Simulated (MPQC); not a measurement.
# CH2FI (SMILES FCI), run twice

Wanted: the energy of CH2FI, MP2/STO-3G.

The results are computed with MPQC 2.3.1.

**1. The molecule**

CH2FI has 5 atoms, charge 0, and is taken as a singlet. SMILES: `FCI`. The coordinates come from a PBE0-D4/def2-TZVP relaxation.

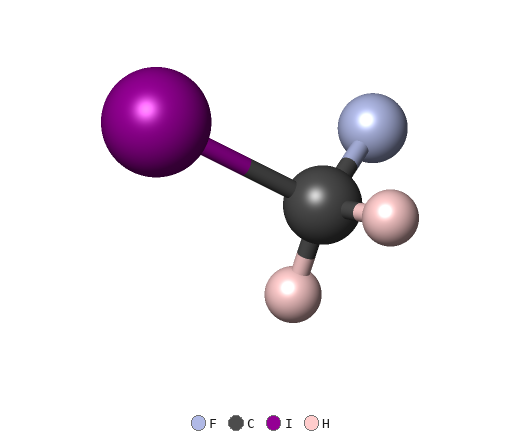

Viewed from a chosen angle; fluorine light blue, carbon dark grey, iodine purple, hydrogen pink.

**2. The input as first written**

Input file input.in:

```
% emacs should use -*- KeyVal -*- mode
molecule<Molecule>: (
    symmetry = auto
    unit = angstrom
    { atoms geometry } = {
        F  [ 1.196300     0.710900    -0.175500 ]
        C  [ 0.160600    -0.114100     0.103400 ]
        I  [ -1.632300     0.547900    -0.864200 ]
        H  [ 0.368100    -1.112000    -0.277200 ]
        H  [ -0.042700    -0.106200     1.172200 ]
    }
)
basis<GaussianBasisSet>: (
    name = "STO-3G"
    molecule = $:molecule
    basisdir = "."
    puream = yes
)
mpqc: (
    checkpoint = no
    savestate = no
    restart = no
    do_energy = yes
    do_gradient = no
    optimize = no
    mole<MBPT2>: (
        molecule = $:molecule
        basis = $:basis
        memory = 1000000000
        method = mp
        nfzc = 20
        reference<CLHF>: (
            molecule = $:molecule
            basis = $:basis
            total_charge = 0
            memory = 1000000000
            print_evals = yes
            maxiter = 75
        )
    )
```

Run with:

```
mpqc input.in > input.out
```

What it wrote:

```text
IPV2::error: syntax error
error occurred at line number 41 (roughly)
in file "<string>"
```

It took 0.08 s on 1 thread of Arm Neoverse N1, shared host.

**3. What went wrong**

The input was rejected.

The log says `error occurred at line number 41`. The fault: unbalanced parenthesis.

**4. Second attempt**

Input file run.in:

```
% emacs should use -*- KeyVal -*- mode
molecule<Molecule>: (
  symmetry = auto
  unit = angstrom
  { atoms geometry } = {
    F  [ 1.196300 0.710900 -0.175500 ]
    C  [ 0.160600 -0.114100 0.103400 ]
    I  [ -1.632300 0.547900 -0.864200 ]
    H  [ 0.368100 -1.112000 -0.277200 ]
    H  [ -0.042700 -0.106200 1.172200 ]
  }
)
basis<GaussianBasisSet>: (
  name = "STO-3G"
  molecule = $:molecule
  basisdir = "."
  puream = yes
)
mpqc: (
  checkpoint = no
  savestate = no
  restart = no
  do_energy = yes
  do_gradient = no
  optimize = no
  mole<MBPT2>: (
    molecule = $:molecule
    basis = $:basis
    memory = 1000000000
    method = mp
    nfzc = 20
    reference<CLHF>: (
      molecule = $:molecule
      basis = $:basis
      total_charge = 0
      memory = 1000000000
      print_evals = yes
      maxiter = 80
    )
  )
)
```

The basis set STO-3G is read from a file made from the Basis Set Exchange's data (not shown).

Run with:

```
mpqc -o run.out run.in
```

What it wrote:

```text
MPQC: Massively Parallel Quantum Chemistry
                                   Version 2.3.1

  Using IntegralV3 by default for molecular integrals evaluation

  Molecule: setting point group to c1

  CLSCF::init: total charge = 0

  docc = [ 35 ]
  nbasis = 39

  Molecular formula CH2FI

  MPQC options:
    matrixkit     = <ReplSCMatrixKit>
    restart       = no
    checkpoint    = no
    savestate     = no
    do_energy     = yes
    do_gradient   = no
    optimize      = no
    write_pdb     = no
    print_mole    = yes
    print_timings = yes

    Using symmetric orthogonalization.
  n(basis):            39
  Maximum orthogonalization residual = 2.08529
  Minimum orthogonalization residual = 0.256282
  Using symmetric orthogonalization.
  n(basis):            39
  Maximum orthogonalization residual = 2.08529
  Minimum orthogonalization residual = 0.256282

  Entered memgrp based MP2 routine
  Static memory used per node:    15288 Bytes
  Minimum memory required:        460840 Bytes
  Batch size:                     15
   npass  rest  nbasis  nshell  nfuncmax
    1      0     39       19       5
   nocc   nvir   nfzc   nfzv
    35     4      20     0

  SCF::compute: energy accuracy = 1.0000000e-08

  nuclear repulsion energy =  218.1697228566

[... 6 lines left out ...]
  iter     2 energy = -6987.2420483959 delta = 5.06349e-02
[... 1 line left out ...]
  iter     4 energy = -6987.2833718384 delta = 3.80054e-03
[... 1 line left out ...]
  iter     6 energy = -6987.2835399096 delta = 2.35687e-04
[... 1 line left out ...]
  iter     8 energy = -6987.2835407324 delta = 9.45018e-06
[... 1 line left out ...]
  iter    10 energy = -6987.2835407407 delta = 9.85527e-07
[... 1 line left out ...]
  iter    12 energy = -6987.2835407384 delta = 1.11136e-08
[... 47 lines left out ...]
Value of the MolecularEnergy: -6987.3621074058
[... 35 lines left out ...]
      Molecule:
        Molecular formula: CH2FI
        molecule<Molecule>: (
          symmetry = c1
          unit = "angstrom"
          {  n atoms                        geometry                     }={
             1     F [    2.3354003451     0.2078938992     0.5177421721]
             2     C [    1.2997003451    -0.6171061008     0.7966421721]
             3     I [   -0.4931996549     0.0448938992    -0.1709578279]
             4     H [    1.5072003451    -1.6150061008     0.4160421721]
             5     H [    1.0964003451    -0.6092061008     1.8654421721]
          }
        )
        Atomic Masses:
           18.99840   12.00000  126.90450    1.00783    1.00783

      Electronic basis:
        GaussianBasisSet:
          nbasis = 39
          nshell = 19
          nprim  = 57
          name = "STO-3G"
      SCF Parameters:
        maxiter = 80
        density_reset_frequency = 10
        level_shift = 0.000000

      CLSCF Parameters:
        charge = 0
        ndocc = 35
        docc = [ 35 ]

                            CPU Wall
mpqc:                      1.60 1.60
  calc:                    1.59 1.59
    mp2-mem:               1.59 1.59
      mp2 passes:          0.66 0.66
        3. q.t.:           0.03 0.03
        4. q.t.:           0.00 0.00
        compute ecorr:     0.00 0.00
        divide (ia|jb)'s:  0.00 0.00
        erep+1.qt+2.qt:    0.62 0.62
      vector:              0.91 0.91
[... 5 lines of this table left out ...]
          ao_gmat:         0.87 0.87
          init pmax:       0.00 0.00
          local data:      0.00 0.00
          setup:           0.00 0.00
          sum:             0.00 0.00
          symm:            0.00 0.00
  input:                   0.01 0.01
```

It took 1.7 s on 1 thread of Arm Neoverse N1, shared host.

**5. Summary of results**

At MP2/STO-3G:

| quantity | value |
| --- | --- |
| total energy | -6987.36211 Eh |
| HOMO energy (Hartree–Fock orbitals) | -7.62 eV |
| LUMO energy (Hartree–Fock orbitals) | 7.74 eV |
| HOMO–LUMO gap (Hartree–Fock orbitals) | 15.36 eV |
| correlation energy (20 core orbitals frozen) | -78.6 mEh |

**Reading.** Relativity is left out although the molecule holds a heavy atom.
